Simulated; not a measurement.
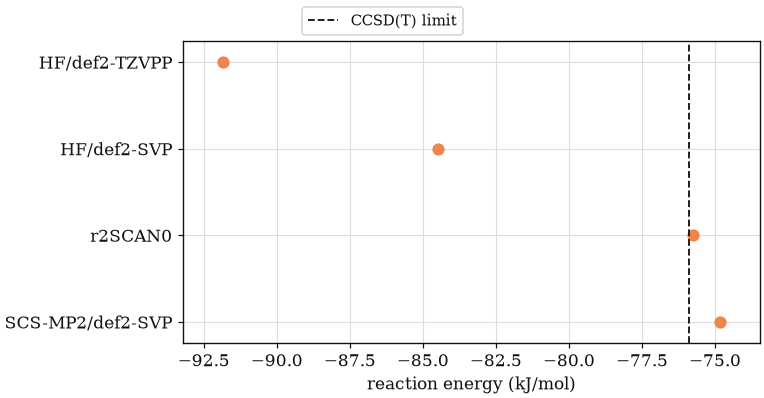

Electronic reaction energy of CH₆BNSi ([SiH3]C1BN1) → CH₆BNSi ([SiH3]N1BC1) (SMILES in brackets) at several levels (functionals in def2-TZVPP unless a basis is named), isolated molecules at PBE0-D4 triple-zeta geometries, minima by their frequencies, no zero-point or thermal terms. The line is frozen-core CCSD(T) at the basis limit (MP2 extrapolated from triple and quadruple zeta, plus CCSD(T) less MP2 in a smaller set). The distance of HF/def2-SVP and SCS-MP2/def2-SVP to the limit includes basis error.

**What range do the values span, the line included?**

From −91.9 kJ/mol (HF/def2-TZVPP) to −74.8 kJ/mol (SCS-MP2/def2-SVP).

**Which level comes closest to the line (CCSD(T) limit), and which misses most?**

Closest r2SCAN0 (−75.8 kJ/mol), against −75.9 kJ/mol; farthest HF/def2-TZVPP (−91.9 kJ/mol).
